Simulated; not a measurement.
System: the Bk⁺ ion, configuration [Rn] 5f9 7s1 (high spin). It is put inside a hard spherical wall of varying radius. Theory: scalar-relativistic Kohn-Sham, LDA (Slater exchange, VWN5 correlation), spin-polarised, spherical densities, finite nucleus (computed with the in-house radial solver). Wanted, and plotted below: the pressure on the wall (left axis) and the energy above the free species (right axis).

The pressure grows from 0.00019 GPa at 12 bohr through 91 GPa at 4 bohr to 250000 GPa at 1.5 bohr, and the energy above the free species from 0.000216 eV through 11.3 eV to 2103 eV. The pressure is −dE/dV with V = 4πR³/3.

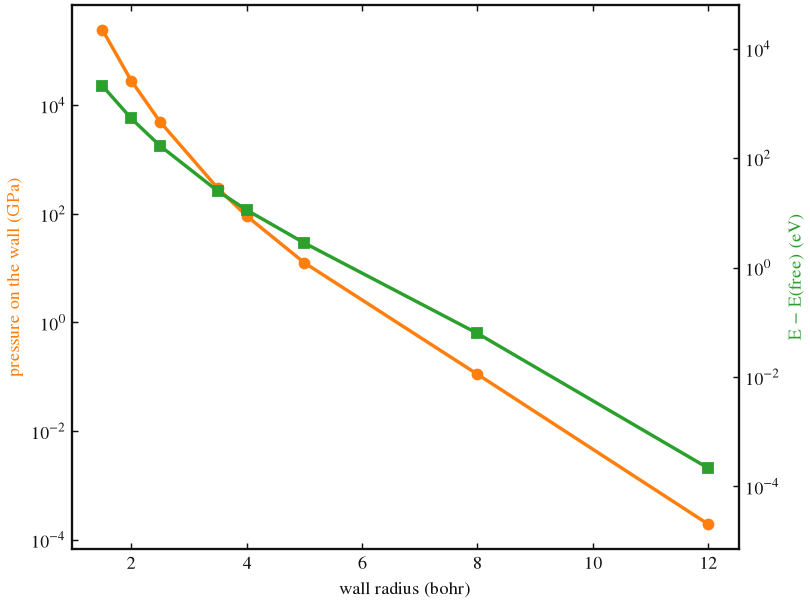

Timing: 11 timed runs behind this took 0.37 to 0.48 s of wall time each (median 0.43 s), on one thread (processor not recorded).
